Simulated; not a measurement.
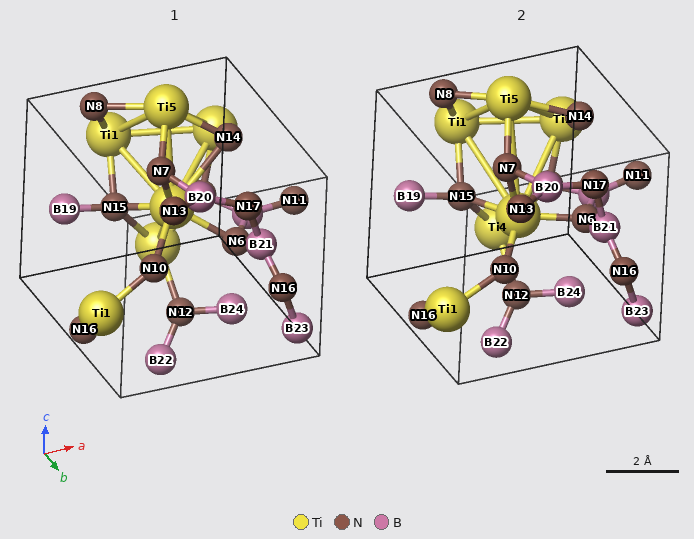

Two geometries of an amorphous cell of composition Ti5B7N12 (coarse preliminary run), drawn at one scale. One is the start of a relaxation, the other its converged end. The picture is a ball-and-stick view of the cell of the calculation, reduced to other axes (origin shifted), seen from a free direction. Lengths and directions refer to the drawn axes.

All numbers below come from DFT PBE, scalar-relativistic, plane waves, PAW. Set-up: plane-wave cutoff 420 eV; k-point mesh 2 × 2 × 2; occupations gaussian; smearing width 0.1 eV; mesh shifted by (0.5, 0.5, 0.5); no spin polarisation; cell and atoms relaxed; force threshold 0.04 eV/Å; at most 70 steps.

### Which geometry has the lower energy?

Structure 1 is the relaxed one. Case: the quenched liquid. The atom that moves furthest relative to the cell is a Ti atom (0.61 Å along [1 −3 3]). By element the largest moves are Ti 0.61 Å, N 0.41 Å, B 0.20 Å. Cell: a 6.067 → 5.963 Å (−1.7 %), b 6.166 → 6.615 Å (+7.3 %), c 6.189 → 5.774 Å (−6.7 %), α 89.1° → 92.8°, β 87.3° → 86.8°, γ 87.4° → 85.8°. Volume −2.0 %. Near-neighbour distances that change, for instance: N–Ti 3.307 → 2.510 Å, N–Ti 3.298 → 2.546 Å, N–Ti 2.254 → 2.879 Å, N–Ti 3.162 → 2.602 Å. Bond angles that change, for instance: Ti–N–B 134.7° → 111.2°, Ti–N–B 132.6° → 114.0°, Ti–N–Ti 139.5° → 122.9°. After 21 accepted moves (29 points after the start) the energy has fallen by 62.7 meV per atom. The largest force component goes from 2.7 to 0.029 eV/Å. Pressure: −2.45 GPa at the start and −0.07 GPa at the end. The line search rejected the trial steps at points 6, 8, 16, 19, 24, 26 of the run, counted from 0. The SCF was repeated twice at an unchanged geometry on a basis and grid sized afresh for the cell, which shifted the energy by 1.1 meV per atom at most. Cost: 3.6 min on 2 threads of Arm Neoverse V2, on a shared host, peak memory 0.59 GiB.

Limits of the set-up: the cell has an odd number of electrons but was run without spin polarisation; the k-point mesh may be coarse for a cell with partly filled bands; the periodic images lie only 6.1 Å apart, so the values are limited by the cell's size.
